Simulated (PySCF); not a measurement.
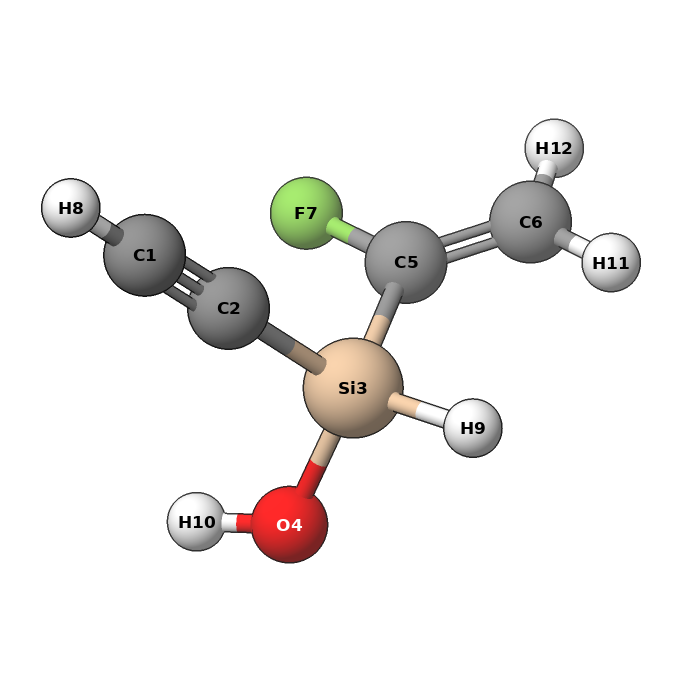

Computed geometry: PBE0-D3(BJ)/def2-SVP optimisation. No frequency run is at hand to confirm it as a minimum. Method: delta-SCF UKS SCAN, pcX-1 on the ionised atom, pcseg-1 elsewhere, spin-free X2C (PySCF 2.14.0).

Give the core-electron binding energies (to vacuum; p and d levels without spin–orbit splitting) of C1 1s, C2 1s, Si3 1s, Si3 2p, O4 1s, C5 1s, C6 1s, F7 1s.

```json
{"atom": "C1", "level": "1s", "binding energy (eV)": "290.9"}
{"atom": "C2", "level": "1s", "binding energy (eV)": "290.5"}
{"atom": "Si3", "level": "1s", "binding energy (eV)": "1847.9"}
{"atom": "Si3", "level": "2p", "binding energy (eV)": "108.3"}
{"atom": "O4", "level": "1s", "binding energy (eV)": "538.8"}
{"atom": "C5", "level": "1s", "binding energy (eV)": "292.5"}
{"atom": "C6", "level": "1s", "binding energy (eV)": "290.6"}
{"atom": "F7", "level": "1s", "binding energy (eV)": "692.9"}
```

Run time: the PySCF run behind this (12 atoms in its input) took 29 s (wall time) on one thread of Intel Xeon 6975P-C, with a peak memory of 0.55 GiB. The host was shared, so the time is rough.
